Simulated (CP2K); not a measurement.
# The F K edge of formyl fluoride in the gas phase

Formyl fluoride (CHFO) as a free molecule: its F 1s excitations, computed by linear-response time-dependent DFT in CP2K (PBE with 45 % exact exchange, aug-cc-pVTZ basis) at a relaxed geometry; the core level is corrected by the GW2X method. Each line is drawn as a Gaussian of 0.4 eV full width. The dashed line marks the ionisation threshold.

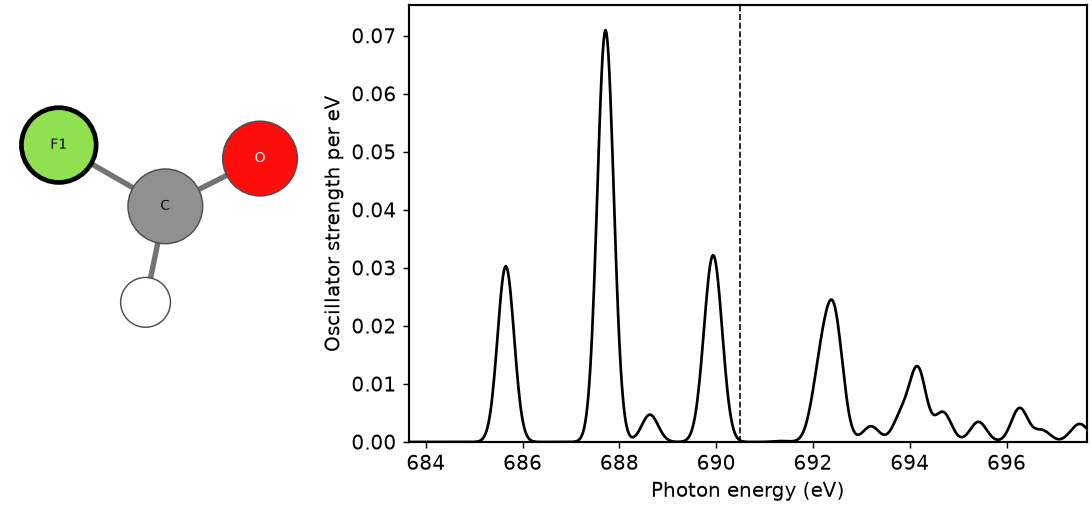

The first maximum lies at 685.7 eV, 4.8 eV below the threshold at 690.5 eV. Measured lines are widened by vibrations, which aren't included, and lines and thresholds may lie up to about 3 eV away. Past the threshold the finite basis replaces the continuum by separate lines, which shouldn't be read one by one.

Cost of the run (CP2K, core-level spectrum, PBEh(45%), all-electron, CHFO, 4 atoms, basis aug-cc-pVTZ): 17 s of wall time on 2 threads of Arm Neoverse V2, shared host.
